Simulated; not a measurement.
# HfBr4: from a guess to a relaxed structure, part 3 of 3

Aim: relax a trial structure of HfBr4 and see where it ends.

DFT PBE, scalar-relativistic, plane waves, PAW. The steps go on from the part before.

**4. Relaxation on the finer mesh**

The end of the coarse run is made exact in the group found at a tolerance of 0.06 Å and reduced to its primitive cell.

input.yaml reads:

```yaml
crystal:
  lattice:
    - [5.5553000577, 0.0, 0.0]
    - [0.0, 5.5553000577, 0.0]
    - [0.0, 0.0, 5.5553000577]
  atoms:
    - { symbol: Hf, position: [0.0, 0.0, 0.0] }
    - { symbol: Br, position: [0.5, 0.5, 0.5] }
    - { symbol: Br, position: [0.0, 0.5, 0.5] }
    - { symbol: Br, position: [0.5, 0.0, 0.5] }
    - { symbol: Br, position: [0.5, 0.5, 0.0] }
basis:
  ecutwfc: 420
kpoints:
  mp_grid: { grid: [8, 8, 8] }
hamiltonian:
  xc: pbe
scf:
  occupations: { method: gaussian, width: 0.1 }
output:
  forces: true
  stress: true
  eigenvalues: true
  write_density: true
  write_potential: true
  elf: true
  volumetric_format: npy
relax:
  adjacent_minimum: "off"
  f_tol: 0.01
  max_steps: 80
  cell: { stress_tol: 0.05 }
```

Command:

```sh
> dft run input.yaml --threads 1 --pin off --max-ram 2048MiB --backend cpu --events-out ev --progress --plain --runs-dir out
```

Standard output:

```text
Warning: RAYON_NUM_THREADS=1 ignored (pool sized by the plan → 1); use --threads N
Engine: dft, x86_64-unknown-linux-gnu
Pseudopotentials: kind: paw
Pseudopotential: Hf, paw, valence charge 26, recommended cutoff 420 eV (normal), Hf.paw
Pseudopotential: Br, paw, valence charge 7, recommended cutoff 420 eV (normal), Br.paw
Functional definition: PBE
  parameter kappa = 0.804
  parameter beta = 0.06672455060314922
  exchange = pbe_x(kappa = kappa, mu = beta*pi^2/3)
  correlation = pbe_c(beta = beta)
Crystal: 5 atoms, lattice volume = 171.444 Å³
Basis set: ecut = 420 eV, 3407 PW (Γ), exchange–correlation on 80×80×80 points (8 copies of the dense FFT grid, shifted against one another)
Bands: 33, of which v1, the nominal top of the filled ones, is band 27 counted from 1 (26 counted from 0)
Symmetry: 48 space group operations
Space group: Pm-3m (ITA 221), of the structure as read, at distance tolerance 5.6e-5 Å
k-points: 35 of 512
Non-local potential: Hf, projectors of the file, l = 0: 3, l = 1: 2, l = 2: 2, l = 3: 3
Non-local potential: Br, projectors of the file, l = 0: 2, l = 1: 2, l = 2: 2
PAW form: soft (Blöchl's): semilocal exchange-correlation on the pseudo side does not see the compensation charge
PAW one-centre angular grid: Hf, 590 points (default); XC on 64 Gauss nodes
PAW one-centre angular grid: Br, 110 points (default); XC on 64 Gauss nodes
Initial density: superposition of atomic densities (neutral atoms: chi_scale 0, normalization atom), corrected by the library's trained network
Initial wavefunctions: pseudopotential atomic-orbital guess
Functional: x = pbe(κ = 0.804, μ = 0.2195149727645171), c = pbe(β = 0.06672455060314922)
SCF iter   1: F=—  HF=-26849.750026 eV  |F-HF|=—  |Δ(HF+E_count)|=         —  Δρ=1.45e-2  dr2=1.05e0  ethr=1.77e-3  ⟨swp⟩=6.2  Hψ=4500  notcnv=0
preconditioner: auto → LDOS  [metal: Δε(μ)=0.037 eV  Ē_g=9.329 eV  σ=0.100 eV  W_gap=0.20  n_scr=26 (ndim 8)  ℏωp=19.2 eV  f_vac=0.011  D(μ)=3.40/eV (n_scr^D=18)  β→1.0]
SCF iter   2: F=—  HF=-26850.438588 eV  |F-HF|=—  |Δ(HF+E_count)|=   6.89e-1  Δρ=4.25e-2  dr2=1.40e1  ethr=1.77e-3  ⟨swp⟩=7.1  Hψ=8285  notcnv=0  defer=32  recentre
automatic band count: the SCF goes on with 39 bands, as 33 were too few: the levels above may hold too much charge
SCF iter   3: F=—  HF=-26849.678639 eV  |F-HF|=—  |Δ(HF+E_count)|=   7.60e-1  Δρ=1.12e-2  dr2=7.06e-1  ethr=1.77e-3  ⟨swp⟩=3.1  Hψ=2138  notcnv=0  defer=94
SCF iter   4: F=—  HF=-26849.610663 eV  |F-HF|=—  |Δ(HF+E_count)|=   6.80e-2  Δρ=7.55e-3  dr2=3.17e-1  ethr=1.31e-3  ⟨swp⟩=1.1  Hψ=1573  notcnv=0  defer=91
SCF iter   5: F=—  HF=-26849.606365 eV  |F-HF|=—  |Δ(HF+E_count)|=   4.30e-3  Δρ=1.08e-2  dr2=9.59e-1  ethr=5.87e-4  ⟨swp⟩=2.0  Hψ=1654  notcnv=0  defer=91  recentre
SCF iter   6: F=—  HF=-26849.592582 eV  |F-HF|=—  |Δ(HF+E_count)|=   1.38e-2  Δρ=5.06e-3  dr2=1.78e-1  ethr=5.87e-4  ⟨swp⟩=1.1  Hψ=1642  notcnv=0  defer=88
SCF iter   7: F=—  HF=-26849.594996 eV  |F-HF|=—  |Δ(HF+E_count)|=   2.41e-3  Δρ=4.92e-3  dr2=1.84e-1  ethr=3.30e-4  ⟨swp⟩=1.0  Hψ=1287  notcnv=0  defer=88
SCF iter   8: F=—  HF=-26849.580619 eV  |F-HF|=—  |Δ(HF+E_count)|=   1.44e-2  Δρ=3.08e-3  dr2=7.32e-2  ethr=3.30e-4  ⟨swp⟩=1.0  Hψ=1277  notcnv=0  defer=88
SCF iter   9: F=—  HF=-26849.575987 eV  |F-HF|=—  |Δ(HF+E_count)|=   4.63e-3  Δρ=1.44e-3  dr2=1.62e-2  ethr=1.36e-4  ⟨swp⟩=1.0  Hψ=1277  notcnv=0  defer=88
SCF iter  10: F=—  HF=-26849.575113 eV  |F-HF|=—  |Δ(HF+E_count)|=   8.73e-4  Δρ=4.19e-4  dr2=1.37e-3  ethr=3.00e-5  ⟨swp⟩=1.0  Hψ=1277  notcnv=0  defer=88
SCF iter  11: F=—  HF=-26849.575050 eV  |F-HF|=—  |Δ(HF+E_count)|=   6.36e-5  Δρ=8.00e-5  dr2=4.90e-5  ethr=2.53e-6  ⟨swp⟩=1.3  Hψ=1292  notcnv=0  defer=88
SCF iter  12: F=—  HF=-26849.574966 eV  |F-HF|=—  |Δ(HF+E_count)|=   8.34e-5  Δρ=6.64e-6  dr2=1.42e-7  ethr=1.85e-10  ⟨swp⟩=17.2  Hψ=11844  notcnv=0
SCF iter  13: F=—  HF=-26849.574967 eV  |F-HF|=—  |Δ(HF+E_count)|=   1.97e-7  Δρ=2.18e-5  dr2=3.46e-6  ethr=1.85e-10  ⟨swp⟩=9.4  Hψ=8560  notcnv=0  recentre
SCF iter  14: F=-26849.574966 eV  HF=-26849.574966 eV  |F-HF|=6.85e-8  |Δ(HF+E_count)|=   2.07e-7  Δρ=3.33e-6  dr2=7.31e-8  ethr=1.85e-10  ⟨swp⟩=7.4  Hψ=8882  notcnv=0
SCF 1 converged in 14 iterations: F = -26849.574966 eV  dr2 = 7.31e-8
relax step   1: F+E_penalty+E_count = -26849.57496624 eV  Δ(F+E_penalty+E_count) = +0.000e0 eV  max|allowed force component| = 1.183e-29 eV/Å  Δτ_max = 0.0000 Å  P = -0.148 GPa  Ω = 171.444 Å³  (14 SCF iters, dr2 threshold 1.00e-7 eV, accepted)
Crystal: 5 atoms, lattice volume = 170.804 Å³
Basis set: ecut = 420 eV, 3287 PW (Γ), exchange–correlation on 80×80×80 points (8 copies of the dense FFT grid, shifted against one another)
Bands: 39, of which v1, the nominal top of the filled ones, is band 27 counted from 1 (26 counted from 0)
Initial density: handed on by an earlier stage of this run
Initial wavefunctions: those handed on with the density
iter 1 solved again at ethr=3.31e-5 eV; its pass at ethr=3.10e-3 eV (dr2=1.79e-2 eV) is discarded
SCF iter   1: F=—  HF=-26849.576365 eV  |F-HF|=—  |Δ(HF+E_count)|=         —  Δρ=1.53e-3  dr2=1.77e-2  ethr=3.31e-5  ⟨swp⟩=1.0  Hψ=4874  notcnv=0
preconditioner: auto → Kerker (q_TF=auto, 2.252 Å⁻¹)  [metal: Δε(μ)=0.023 eV  Ē_g=11.809 eV  σ=0.100 eV  W_gap=0.13  n_scr=26 (ndim 8)  ℏωp=19.3 eV  f_vac=0.009  D(μ)=9.65/eV (n_scr^D=80)]
SCF iter   2: F=—  HF=-26849.575723 eV  |F-HF|=—  |Δ(HF+E_count)|=   6.43e-4  Δρ=7.50e-4  dr2=4.33e-3  ethr=3.28e-5  ⟨swp⟩=1.0  Hψ=1365  notcnv=0
SCF iter   3: F=—  HF=-26849.575529 eV  |F-HF|=—  |Δ(HF+E_count)|=   1.94e-4  Δρ=1.93e-4  dr2=2.26e-4  ethr=8.01e-6  ⟨swp⟩=1.0  Hψ=1365  notcnv=0
SCF iter   4: F=—  HF=-26849.575519 eV  |F-HF|=—  |Δ(HF+E_count)|=   1.00e-5  Δρ=7.81e-5  dr2=1.81e-5  ethr=4.18e-7  ⟨swp⟩=2.0  Hψ=1640  notcnv=0
SCF iter   5: F=—  HF=-26849.575442 eV  |F-HF|=—  |Δ(HF+E_count)|=   7.76e-5  Δρ=1.84e-5  dr2=1.48e-6  ethr=3.35e-8  ⟨swp⟩=2.1  Hψ=2149  notcnv=0
SCF iter   6: F=—  HF=-26849.575442 eV  |F-HF|=—  |Δ(HF+E_count)|=   9.00e-8  Δρ=1.08e-5  dr2=6.12e-7  ethr=2.74e-9  ⟨swp⟩=2.0  Hψ=1753  notcnv=0
SCF iter   7: F=—  HF=-26849.575442 eV  |F-HF|=—  |Δ(HF+E_count)|=   2.68e-8  Δρ=4.41e-6  dr2=1.02e-7  ethr=1.13e-9  ⟨swp⟩=1.1  Hψ=1371  notcnv=0
SCF iter   8: F=-26849.575442 eV  HF=-26849.575442 eV  |F-HF|=2.84e-9  |Δ(HF+E_count)|=   3.68e-9  Δρ=9.58e-7  dr2=3.96e-9  ethr=1.01e-10  ⟨swp⟩=8.7  Hψ=7826  notcnv=0
SCF 2 converged in 8 iterations: F = -26849.575442 eV  dr2 = 3.96e-9
relax step   2: F+E_penalty+E_count = -26849.57544172 eV  Δ(F+E_penalty+E_count) = -4.755e-4 eV  max|allowed force component| = 3.491e-30 eV/Å  Δτ_max = 0.0000 Å  P = -0.062 GPa  Ω = 170.804 Å³  energy of the carried Pulay correction = +5.559e-5 eV  (8 SCF iters, dr2 threshold 5.47e-8 eV, accepted)
Crystal: 5 atoms, lattice volume = 170.347 Å³
iter 1 solved again at ethr=1.63e-5 eV; its pass at ethr=3.10e-3 eV (dr2=8.78e-3 eV) is discarded
SCF iter   1: F=—  HF=-26849.576076 eV  |F-HF|=—  |Δ(HF+E_count)|=         —  Δρ=1.07e-3  dr2=8.70e-3  ethr=1.63e-5  ⟨swp⟩=1.0  Hψ=4882  notcnv=0
preconditioner: auto → Kerker (q_TF=auto, 2.253 Å⁻¹)  [metal: Δε(μ)=0.020 eV  Ē_g=11.816 eV  σ=0.100 eV  W_gap=0.11  n_scr=26 (ndim 8)  ℏωp=19.3 eV  f_vac=0.009  D(μ)=9.27/eV (n_scr^D=80)]
SCF iter   2: F=—  HF=-26849.575754 eV  |F-HF|=—  |Δ(HF+E_count)|=   3.22e-4  Δρ=5.29e-4  dr2=2.15e-3  ethr=1.61e-5  ⟨swp⟩=1.0  Hψ=1365  notcnv=0
SCF iter   3: F=—  HF=-26849.575653 eV  |F-HF|=—  |Δ(HF+E_count)|=   1.01e-4  Δρ=1.29e-4  dr2=9.71e-5  ethr=3.99e-6  ⟨swp⟩=1.0  Hψ=1365  notcnv=0
SCF iter   4: F=—  HF=-26849.575568 eV  |F-HF|=—  |Δ(HF+E_count)|=   8.52e-5  Δρ=5.40e-5  dr2=7.86e-6  ethr=1.80e-7  ⟨swp⟩=2.0  Hψ=1668  notcnv=0
SCF iter   5: F=—  HF=-26849.575568 eV  |F-HF|=—  |Δ(HF+E_count)|=   6.85e-7  Δρ=1.22e-5  dr2=5.35e-7  ethr=1.45e-8  ⟨swp⟩=2.1  Hψ=2158  notcnv=0
SCF iter   6: F=—  HF=-26849.575569 eV  |F-HF|=—  |Δ(HF+E_count)|=   4.15e-8  Δρ=6.94e-6  dr2=2.47e-7  ethr=9.91e-10  ⟨swp⟩=2.0  Hψ=1668  notcnv=0
SCF iter   7: F=—  HF=-26849.575569 eV  |F-HF|=—  |Δ(HF+E_count)|=   1.13e-8  Δρ=2.60e-6  dr2=3.41e-8  ethr=4.58e-10  ⟨swp⟩=1.1  Hψ=1373  notcnv=0
SCF iter   8: F=-26849.575569 eV  HF=-26849.575569 eV  |F-HF|=3.38e-10  |Δ(HF+E_count)|=   1.12e-9  Δρ=4.93e-7  dr2=8.41e-10  ethr=1.77e-11  ⟨swp⟩=8.0  Hψ=7760  notcnv=0
SCF 3 converged in 8 iterations: F = -26849.575569 eV  dr2 = 8.41e-10
relax step   3: F+E_penalty+E_count = -26849.57556850 eV  Δ(F+E_penalty+E_count) = -1.268e-4 eV  max|allowed force component| = 2.551e-30 eV/Å  Δτ_max = 0.0000 Å  P = +0.001 GPa  Ω = 170.347 Å³  energy of the carried Pulay correction = +9.545e-5 eV  (8 SCF iters, dr2 threshold 9.57e-9 eV, accepted)
Initial wavefunctions: pseudopotential atomic-orbital guess (no wavefunctions were taken with the density)
iter 1 solved again at ethr=6.65e-7 eV; its pass at ethr=3.10e-3 eV (dr2=3.59e-4 eV) is discarded
SCF iter   1: F=—  HF=-26849.575552 eV  |F-HF|=—  |Δ(HF+E_count)|=         —  Δρ=5.20e-6  dr2=1.51e-8  ethr=6.65e-7  ⟨swp⟩=3.6  Hψ=10076  notcnv=0
eigensolver tolerance schedule: the retry pair's looser diagonalisation over-reported the residual by 23768.02 of it (diagonalisation noise at an unbounded share of the residual, at the tolerance the schedule requests for it); recorded, not acted on — ethr = c·dr2/N_el stays at c = 1.0e-1
preconditioner: auto → Kerker (q_TF=auto, 2.253 Å⁻¹)  [metal: Δε(μ)=0.017 eV  Ē_g=11.816 eV  σ=0.100 eV  W_gap=0.10  n_scr=26 (ndim 8)  ℏωp=19.3 eV  f_vac=0.009  D(μ)=8.47/eV (n_scr^D=80)]
SCF iter   2: F=—  HF=-26849.575475 eV  |F-HF|=—  |Δ(HF+E_count)|=   7.64e-5  Δρ=3.70e-6  dr2=1.29e-8  ethr=2.80e-11  ⟨swp⟩=4.0  Hψ=3594  notcnv=0
SCF iter   3: F=—  HF=-26849.575475 eV  |F-HF|=—  |Δ(HF+E_count)|=  7.20e-10  Δρ=2.22e-6  dr2=2.28e-9  ethr=2.39e-11  ⟨swp⟩=2.0  Hψ=1670  notcnv=0
SCF iter   4: F=—  HF=-26849.575475 eV  |F-HF|=—  |Δ(HF+E_count)|=   1.84e-9  Δρ=7.47e-7  dr2=3.39e-9  ethr=4.22e-12  ⟨swp⟩=2.0  Hψ=2340  notcnv=0
SCF iter   5: F=—  HF=-26849.575475 eV  |F-HF|=—  |Δ(HF+E_count)|=  1.82e-10  Δρ=3.90e-7  dr2=9.42e-10  ethr=4.22e-12  ⟨swp⟩=1.0  Hψ=1365  notcnv=0
SCF iter   6: F=—  HF=-26849.575475 eV  |F-HF|=—  |Δ(HF+E_count)|=  8.00e-11  Δρ=1.17e-7  dr2=5.06e-11  ethr=1.74e-12  ⟨swp⟩=1.0  Hψ=1367  notcnv=0
SCF iter   7: F=-26849.575475 eV  HF=-26849.575475 eV  |F-HF|=0.00e0  |Δ(HF+E_count)|=  7.28e-12  Δρ=2.71e-8  dr2=2.57e-12  ethr=1.00e-12  ⟨swp⟩=7.0  Hψ=6199  notcnv=0
SCF 4 converged in 7 iterations: F = -26849.575475 eV  dr2 = 2.57e-12
relax step   4: F+E_penalty+E_count = -26849.57547533 eV  Δ(F+E_penalty+E_count) = +9.317e-5 eV  max|allowed force component| = 6.311e-30 eV/Å  Δτ_max = 0.0000 Å  P = +0.001 GPa  Ω = 170.347 Å³  stress off target by 1.25e-3 GPa  SCF on the basis re-selected at this cell (its energy is not comparable with the rows above)  (7 SCF iters)
basis re-selected at this cell: Δ(F+E_penalty+E_count) = +9.317e-5 eV, ΔP = +0.000 GPa vs the last step (what re-selecting the basis moved, of the pressure what is left beyond the Pulay correction that the steps carried, after the strain that the cell walked since its last selection, with what the two solves' SCF thresholds leave and, on support functions, any second-order correction that the steps lacked; it is no measure of the basis error at this ecutwfc). This SCF's stress stands 1.25e-3 GPa from its target on what of the cell is left free (relax.cell.stress_tol is 5.00e-2 GPa) and its largest allowed force component is 6.31e-30 eV/Å (relax.f_tol is 1.00e-2 eV/Å): within both
SCF converged after 7 iterations
Free energy (F): -26849.575475 eV
Harris-Foulkes:  -26849.575475 eV  (|F-HF|=0.00e0)
Internal energy: -26849.533139 eV  (E = F + TS)
E sigma→0 (E₀):  -26849.554307 eV
Entropy (-TS):   -0.042336 eV (-8.467 meV/atom)
Fermi energy:    5.147694 eV
--- Per-component energies (eV) ---
  E_band       = -458.726681
  E_kinetic    = 940.172427
  E_local      = -8629.982723  (includes V_loc(G=0)·N_el)
  E_nonlocal   = -962.284493
  E_hartree    = 3742.864769
  E_xc         = -1347.185752
  E_vxc        = -666.070523  (∫ρ·V_xc dr)
  E_paw        = -15915.335077  (= ΣΔE_a)
  E_vpaw       = 1373.709230  (= ΣTr[D̂ρ^β])
  E_aug_tail   = -0.000001  (compensation charges beyond the density's cutoff)
  E_ewald      = -4677.782289
  E_smearing   = -0.042336  (= −TS)
  E_closure    = 0.000000  (closes the sum)
  Σ components = -26849.575475   (vs F -26849.575475, Δ=0.00e0)
--- Forces (eV/Å), atoms counted from 1 ---
  atom   1  Hf    -0.00000000    -0.00000000     0.00000000
  atom   2  Br     0.00000000    -0.00000000     0.00000000
  atom   3  Br     0.00000000     0.00000000    -0.00000000
  atom   4  Br     0.00000000    -0.00000000     0.00000000
  atom   5  Br     0.00000000     0.00000000     0.00000000
  max |Σ_I F_I| component: 8.71e-30 eV/Å
--- Stress (GPa, compression-positive) ---
        0.001253       0.000000       0.000000
        0.000000       0.001253       0.000000
        0.000000       0.000000       0.001253
  P = ⅓ Tr σ = 0.0013 GPa (0.013 kbar)
--- Band table (eV; the first three rows and the last of 35) ---
  k-point 0: bands = ["-60.2065", "-28.6393", "-28.6393", "-28.6393", "-11.5944", "-10.1695", "-10.1663", "-10.1663", "-10.1663", "-10.1637", "-10.1637", "-10.1637", "-9.5142", "-9.5142", "-8.4730", "-0.9606", "-0.9606", "-0.9606", "2.6133", "2.6133", "2.6133", "2.7059", "2.7059", "2.7059", "3.4970", "4.9776", "4.9776", "5.1860", "5.1860", "5.1860", "6.5963", "6.5963", "6.5963", "10.6466", "10.6466", "10.6466", "11.0473", "11.0473", "11.0473"]
  k-point 1: bands = ["-60.2065", "-28.6394", "-28.6393", "-28.6393", "-11.5665", "-10.1695", "-10.1664", "-10.1663", "-10.1663", "-10.1637", "-10.1637", "-10.1637", "-9.5398", "-9.5134", "-8.5197", "-0.9463", "-0.9463", "-0.7480", "2.3857", "2.5824", "2.5824", "2.6447", "2.6647", "2.6647", "3.8283", "5.0152", "5.0624", "5.1907", "5.2537", "5.2537", "6.1483", "6.5959", "6.5959", "9.9619", "10.3905", "10.3905", "11.0306", "11.3856", "11.3856"]
  k-point 2: bands = ["-60.2065", "-28.6394", "-28.6393", "-28.6393", "-11.4939", "-10.1695", "-10.1666", "-10.1663", "-10.1663", "-10.1637", "-10.1637", "-10.1637", "-9.6139", "-9.5115", "-8.6207", "-0.9106", "-0.9106", "-0.1661", "2.0880", "2.4775", "2.4775", "2.5120", "2.6021", "2.6021", "4.4186", "5.0553", "5.1522", "5.2022", "5.2520", "5.4154", "5.4154", "6.5999", "6.5999", "8.9241", "10.0070", "10.0070", "10.9894", "12.0415", "12.0617"]
  k-point 34: bands = ["-60.2065", "-28.6395", "-28.6395", "-28.6395", "-10.7039", "-10.1695", "-10.1663", "-10.1663", "-10.1663", "-10.1637", "-10.1637", "-10.1637", "-9.7403", "-9.7403", "-9.7403", "1.3211", "1.3211", "1.3211", "2.0706", "2.0706", "2.0706", "2.5184", "2.5184", "2.6703", "3.3304", "3.3304", "3.3304", "3.9111", "5.1902", "5.1902", "5.1902", "5.3812", "5.3812", "10.1114", "10.1114", "10.1114", "12.8148", "12.8148", "12.8148"]
--- Relaxed structure (3 steps of the walk, 3 accepted, 1 SCFs on fresh bases) ---
  F+E_penalty+E_count = -26849.57547533 eV   max|allowed force component| = 6.311e-30 eV/Å   (the final SCF, on the basis selected at the relaxed cell)
  cell:  # Å, volume = 170.3470 Å³
    - [5.543424347296906, -1.705250471592865e-35, 4.012354050806741e-35]
    - [6.319457630020618e-35, 5.543424347296906, -8.024708101613482e-36]
    - [4.012354050806741e-35, -8.024708101613482e-36, 5.543424347296906]
  atoms:
    - { symbol: Hf, position: [-1.733416669077342e-36, 2.1893413661091805e-37, 2.753604604565862e-37] }
    - { symbol: Br, position: [0.5, 0.5, 0.5] }
    - { symbol: Br, position: [-1.7334166691206953e-36, 0.5, 0.5] }
    - { symbol: Br, position: [0.5, -4.299685878366879e-37, 0.5] }
    - { symbol: Br, position: [0.5, 0.5, -4.468964850001888e-37] }
```

It took 45 s on 1 thread of AMD EPYC 7B13 (Zen 3), shared host; peak memory 0.59 GiB.

The steps of the relaxation:

```
step  E - E(step 1) (eV/cell)  largest force component (eV/Å)  pressure (GPa)  volume (Å³)
   1                   0.0000                          0.0000           -0.15       171.44
   2                  -0.0005                          0.0000           -0.06       170.80
   3                  -0.0006                          0.0000            0.00       170.35
   4                  -0.0005                          0.0000            0.00       170.35
```

Step 1 is the start. Step 4 repeats the geometry before it on a plane-wave basis chosen anew for that cell, so its energy need not be comparable with the rows above.

|  | before | after | change |
| --- | --- | --- | --- |
| a (Å) | 5.555 | 5.543 | -0.2 % |
| b (Å) | 5.555 | 5.543 | -0.2 % |
| c (Å) | 5.555 | 5.543 | -0.2 % |
| volume (Å³/atom) | 34.29 | 34.07 | -0.6 % |
| shortest distance (Å) | 2.778 | 2.772 | -0.2 % |
| space group (0.01 Å) | Pm-3m | Pm-3m | same |

Forces and stress were held to the start's 48 operations: a distortion of lower symmetry was not tested.

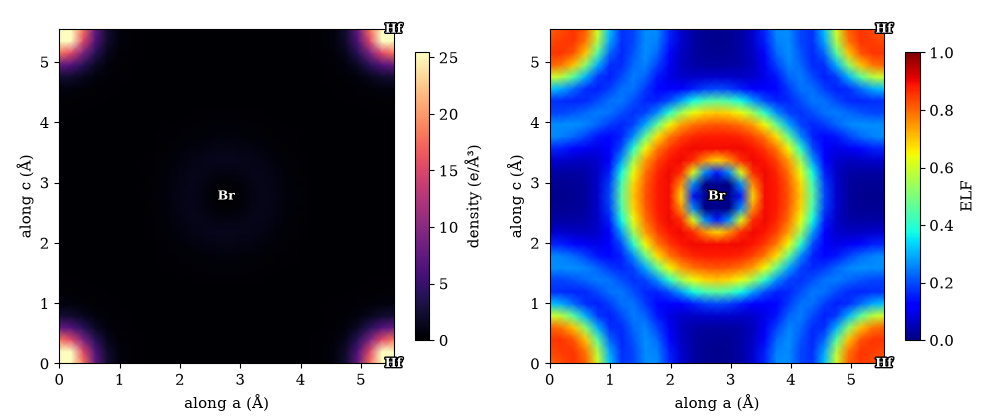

Density (left) and ELF (right) in a lattice plane of the grid's cell (edges 5.54 and 5.54 Å, at 0.000 of the third edge), which holds Hf and Br. Only atoms in the plane are labelled; the density scale stops at 25.44 e/Å³. Both are smooth fields of the valence electrons: close to the nuclei they are not physical.

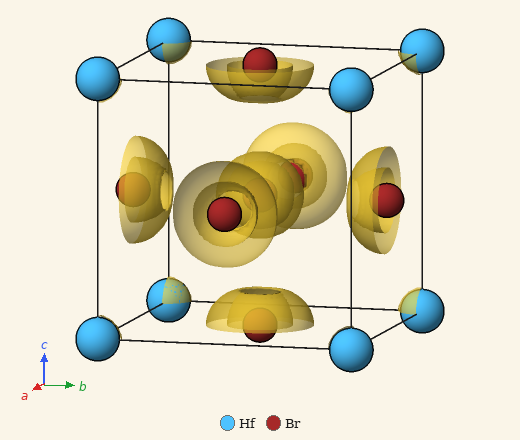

Surface of ELF = 0.84, drawn in one cell.

Outside the cores ELF peaks at 0.90 beside Br, off the lines to its neighbours, 0.8 Å from Br; 0.90 in the shell around Br, 0.8 Å from Br.

**5. Changed: ecutwfc 51.4 Ry, ecutrho_ratio 8, preconditioner none**

input.yaml reads:

```yaml
crystal:
  lattice:
    - [5.5434243473, 0.0, 0.0]
    - [0.0, 5.5434243473, 0.0]
    - [0.0, 0.0, 5.5434243473]
  atoms:
    - { symbol: Hf, position: [0.0, 0.0, 0.0] }
    - { symbol: Br, position: [0.5, 0.5, 0.5] }
    - { symbol: Br, position: [0.0, 0.5, 0.5] }
    - { symbol: Br, position: [0.5, 0.0, 0.5] }
    - { symbol: Br, position: [0.5, 0.5, 0.0] }
basis:
  ecutwfc: "51.4 Ry"
  ecutrho_ratio: 8
kpoints:
  mp_grid: { grid: [8, 8, 8] }
hamiltonian:
  xc: pbe
scf:
  occupations: { method: gaussian, width: 0.1 }
  mixing: { preconditioner: none }
output:
  forces: true
  eigenvalues: true
  stress: true
```

Command:

```sh
> dft run input.yaml --threads 1 --pin off --max-ram 2048MiB --backend cpu --events-out ev --progress --plain --runs-dir out
```

Standard output (excerpt; [...] marks lines left out):

```text
Warning: RAYON_NUM_THREADS=1 ignored (pool sized by the plan → 1); use --threads N
[...]
[... 4 set-up lines as earlier in the session ...]
[...]
Crystal: 5 atoms, lattice volume = 170.347 Å³
[...]
  atom   2  Br     0.00000000    -0.00000000     0.00000000
  atom   3  Br     0.00000000     0.00000000    -0.00000000
  atom   4  Br     0.00000000    -0.00000000     0.00000000
  atom   5  Br     0.00000000     0.00000000     0.00000000
[...]
--- Stress (GPa, compression-positive) ---
        0.002522       0.000000       0.000000
        0.000000       0.002522       0.000000
        0.000000       0.000000       0.002522
  P = ⅓ Tr σ = 0.0025 GPa (0.025 kbar)
--- Band table (eV; the first three rows and the last of 35) ---
[...]
```

Wall time 24 s (1 thread of AMD EPYC 7B13 (Zen 3), shared host); peak memory 0.98 GiB.

| run | ending | energy change | pressure (GPa) | gap (eV) | force (eV/Å) | cycles | time |
| --- | --- | --- | --- | --- | --- | --- | --- |
| step 4 | converged | 0 | 0.0 | 0.00 | 0.00 | - | 45 s |
| variant | converged | -0.8 meV/atom | 0.0 | 0.00 | 0.00 | 15 | 24 s |

Changing the cutoff, numerical grids and mixing moves the energy by -0.8 meV/atom.

**6. Results**

The summary covers parts 1 to 3. Changes of volume or cell count from the first structure of part 1.

| quantity | value |
| --- | --- |
| symmetry at the end (tolerance 0.05 Å) | space group Pm-3m (No. 221) |
| conventional cell | a = 5.543 Å, b = 5.543 Å, c = 5.543 Å, α = 90.00°, β = 90.00°, γ = 90.00° |
| volume | 34.07 Å³/atom |
| energy over the elements | +0.91 eV/atom |
| gap on the mesh | none (metal) |

What this shows: The space group Pm-3m (No. 221) is kept, and the volume per atom grows by 16.3 % from the first guess. The formation energy is positive, so the separate elements lie lower. No finished test with a distortion of lower symmetry is shown, so the end may be a saddle point. Spin-orbit coupling is left out for Hf.
